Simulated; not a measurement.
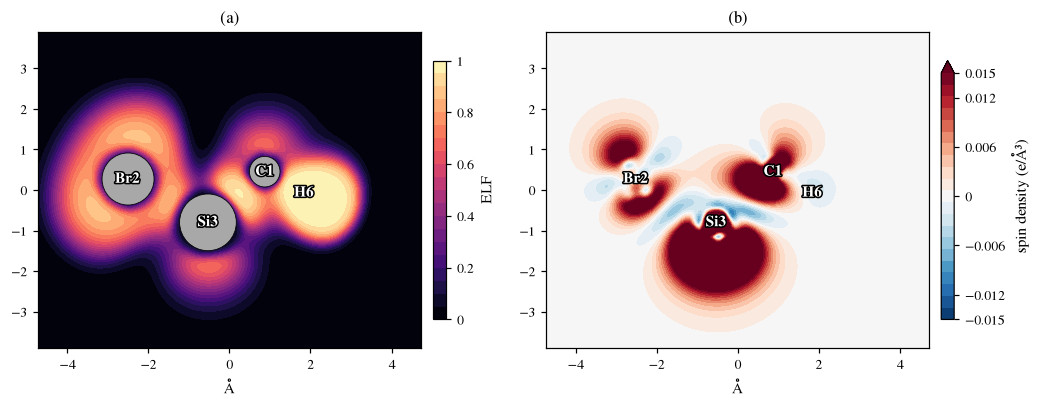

Figure 1: CH$_{4}$BrSi (doublet). (a) ELF; (b) spin density (α minus β) on the plane of atoms C1, Si3 and Br2. Grey discs cover the atomic cores in the ELF map.

Geometry: r2SCAN-D4/def2-SVP.

The calculation used isolated molecule in a Gaussian basis; Kohn-Sham density functional theory, functional PBE0.

```xyz
7

C    -0.4122   -0.0017    0.0858
Br    2.3595   -1.8478    0.6455
Si    0.5404   -1.4629   -0.6084
H     1.0074   -1.1979   -2.0075
H     0.2211    0.9015    0.0866
H    -1.3020    0.1982   -0.5330
H    -0.7411   -0.1946    1.1181
```

What does the map show?

The section cuts through C, Br, Si and H sites. C–Si (1.88 Å): the ELF peaks at about 0.95 between the atoms: a shared electron pair. Si–Br (2.24 Å): the ELF peaks at about 0.85 between the atoms: a polar covalent bond. C–H (1.10 Å): the ELF climbs to about 1 towards the hydrogen, as it does in any bond to H: an ordinary covalent bond to hydrogen. The ELF also peaks beside Br2, away from the bonds: non-bonding electrons, paired or unpaired. The unpaired spin (1 electron) lies mostly on Si3 (about 0.8) and Br2 (about 0.1), in electrons by Hirshfeld's partition.

The run behind this (7 atoms in its input) needed 8.1 s on 2 threads of Arm Neoverse V1. The command was `dft run input.yaml --threads 2 --pin off --max-ram 4350MiB --events-out events.jsonl --progress --plain --runs-dir runs`. The host was shared with other jobs. The program was a development build.
